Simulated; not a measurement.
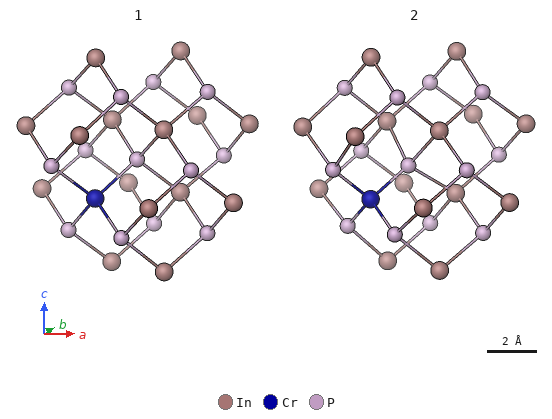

Two geometries of a defect cell of composition In31CrP32 (cell charge +1), drawn at one scale. One is the start of a relaxation, the other its converged end. Style: ball-and-stick. Shown: the atoms within 5.8 Å of the atom that moves most (axes of the cell of the calculation (origin shifted)), slightly off an axis.

These are results of DFT, PBEsol, PAW, plane waves, not measurements. (plane-wave cutoff 420 eV; k-point mesh 1 × 1 × 1; mesh shifted by (0.25, 0.25, 0.25); no spin polarisation; atoms relaxed in a fixed cell; force threshold 0.03 eV/Å; at most 80 steps)

Question: Which one is relaxed?

Answer: Structure 2 is the relaxed one. The atoms of the start lie slightly off their symmetric places, so part of the fall in energy undoes that. After 5 geometry steps the energy has fallen by 1.772 eV per cell of the calculation. Largest force component: 1.6 eV/Å at the start, 0.0034 eV/Å at the end. A P atom moves most: 0.34 Å along [−2 −3 −3]. Largest moves by element: P 0.34 Å, In 0.10 Å, Cr 0.05 Å. The cell doesn't change. Near-neighbour distances that change, for instance: Cr–P 2.585 → 2.257 Å, Cr–P 2.536 → 2.243 Å, Cr–P 2.519 → 2.257 Å, In–P 2.476 → 2.633 Å. Bond angles that change, for instance: In–P–Cr 108.3° → 115.4°, In–P–In 109.5° → 103.0°, P–In–P 109.0° → 115.5°.

Limits of the set-up: an element that often carries a moment was run without spin polarisation; the cell is charged, on a uniform background, and energies carry no finite-size correction.

Timing: the PBEsol relaxation behind this (64 atoms in its input) needed 7.5 s (wall time) on one NVIDIA GB200 GPU, with 8 threads of Arm Neoverse V2. Command: `dft run in.yaml --threads 8 --pin off --max-ram 118750MiB --runs-dir r --events-out ev --progress --plain --backend cuda --devices 0, --max-vram 170GiB`. The host was shared with other jobs. The program was a development build.
